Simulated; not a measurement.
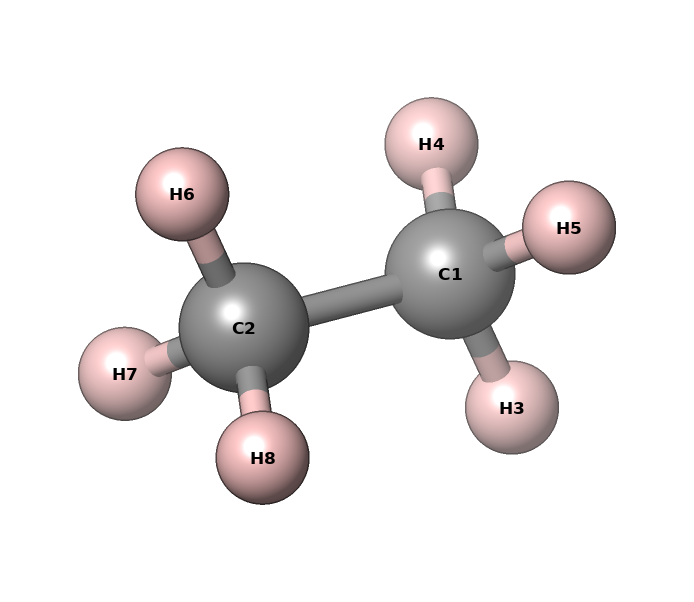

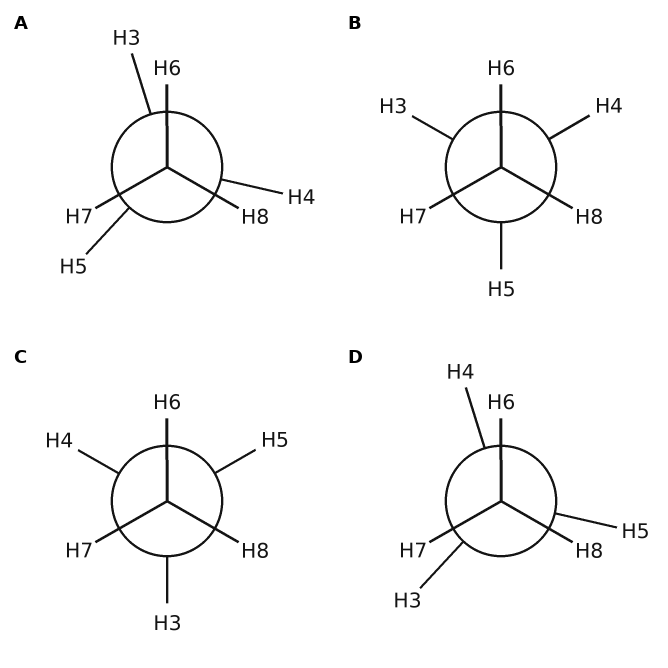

Depth is shown by fading: the farther an atom, the more it takes the colour of the background. Bonds that would overlap in a projection are set slightly apart. The geometry was computed by an optimisation with PBE0-D4/def2-TZVP.

Which Newman projection shows the view along C2–C1, with C2 in front?

Answer. C. The torsion angle H6–C2–C1–H3 is 180°, antiperiplanar (anti).

Time and hardware: the PBE0-D4/def2-TZVP relaxation behind this (8 atoms in its input) needed 1.9 s (wall time) on 4 threads of Arm Neoverse V2. The host was shared, so the time is rough. The program was a development build.
